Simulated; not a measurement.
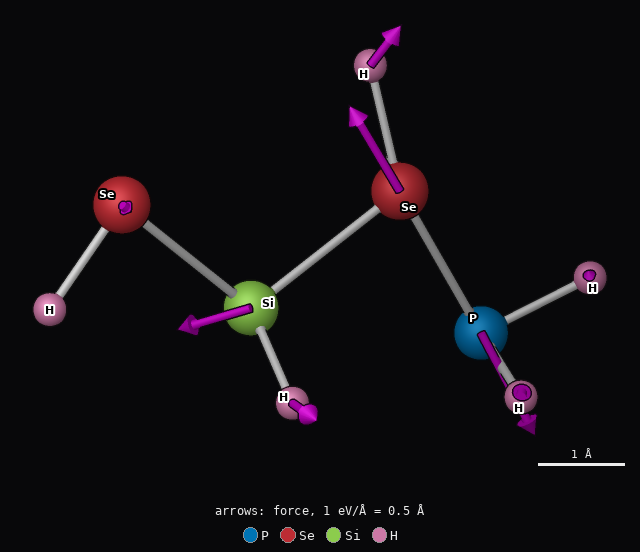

Starting geometry of SiPH5Se2 with the computed forces as purple arrows. The picture is a ball-and-stick view, seen at a tilt.

The run was meant to prepare an end point of a later path (hydrogen shift) calculation, from a guessed geometry; whether the relaxed structure still is that end point isn't judged here.

These are results of an electronic-structure code, RKS PBE-D4/def2-SVP, not measurements.

The input:
```yaml
crystal:
  periodic: [false, false, false]
  atoms:
    - { symbol: P, position_ang: [-1.9621, 0.761, 1.0506] }
    - { symbol: Se, position_ang: [-0.1197, -0.3305, 1.635] }
    - { symbol: Si, position_ang: [0.4872, -0.4626, -0.5637] }
    - { symbol: Se, position_ang: [2.5824, -1.56, -0.6976] }
    - { symbol: H, position_ang: [-2.3367, 1.162, 2.3888] }
    - { symbol: H, position_ang: [-1.3026, 2.0615, 0.7684] }
    - { symbol: H, position_ang: [0.6992, 0.8924, -1.0981] }
    - { symbol: H, position_ang: [0.65029, -1.32602, 2.50503] }
    - { symbol: H, position_ang: [2.5051, -1.3938, -2.1797] }
basis:
  gaussian: { orbitals: def2-SVP }
hamiltonian:
  xc: pbe
  dispersion: d4
relax:
  f_tol: 0.02
  max_steps: 50
```

Command:
```bash
dft run input.yaml --threads 2 --pin off --max-ram 3072MiB --backend cpu --events-out ev --progress --plain --runs-dir out
```

Q: Is this structure relaxed? If not, where do the atoms go?

A: It isn't relaxed: the largest force vector, on P1, is 2.96 eV/Å. The final displacements have little in common with the starting forces (cosine between the two patterns 0.07). After 27 accepted moves (28 points after the start) the energy has fallen by 2.761 eV. The largest force component goes from 2.1 to 0.02 eV/Å. The line search rejected the trial step at point 15 of the run, counted from 0. The largest move after the best rigid fit is that of H8, 1.35 Å. By element the largest moves are H 1.35 Å, Si 0.93 Å, Se 0.88 Å, P 0.32 Å. Among the contacts that change: Se2–Si3 2.285 → 2.625 Å, P1–Se2 2.220 → 2.350 Å, Si3–H7 1.472 → 1.547 Å, P1–H6 1.485 → 1.442 Å. Among the angles between lasting bonds that change: P1–Se2–H8 152.5° → 97.8°, Se2–Si3–H7 109.5° → 86.8°, Se2–Si3–Se4 108.4° → 86.7°.

The PBE-D4/def2-SVP relaxation behind this (9 atoms in its input) took 70 s (wall time) on 2 threads of Arm Neoverse V2, with a peak memory of 0.18 GiB. The host was shared with other jobs. The program was a development build.
